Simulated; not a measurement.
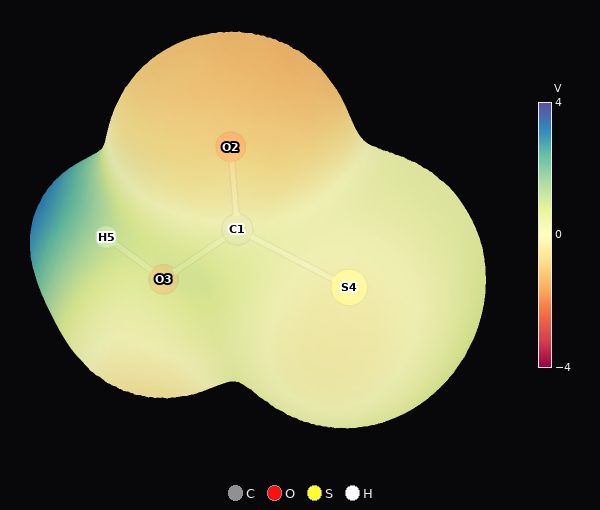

Figure. CHO₂S (doublet). The molecular electrostatic potential painted on the density surface at 0.002 e/bohr³, seen at a tilt; red is negative and blue positive.

Geometry: PBE-D3(BJ)/def2-SVP.

The calculation used an electronic-structure code, isolated molecule in a Gaussian basis; Kohn-Sham density functional theory, functional PBE0.

```xyz
5

C    -1.6646   -1.5228   -2.3905
O    -2.7781   -1.5052   -2.9074
O    -1.4235   -1.8460   -1.1106
S    -0.2897   -1.1049   -3.3600
H    -2.2946   -2.0543   -0.7029
```

Question: Describe the electrostatic potential map.

Answer: The most negative region (about −1.3 V, or −30 kcal/mol for a unit charge) lies over O2, the most positive (about +3.2 V, or +74 kcal/mol for a unit charge) over H5. O2 is a likely acceptor of a hydrogen bond.

Question: What dipole moment does the calculation give?

Answer: Its dipole moment is 1.67 D.

Run time: the run behind this (5 atoms in its input) needed 7.8 s (wall time) on one thread of Intel Xeon 6975P-C (Granite Rapids). The host was shared, so the time is rough. The program was a development build.
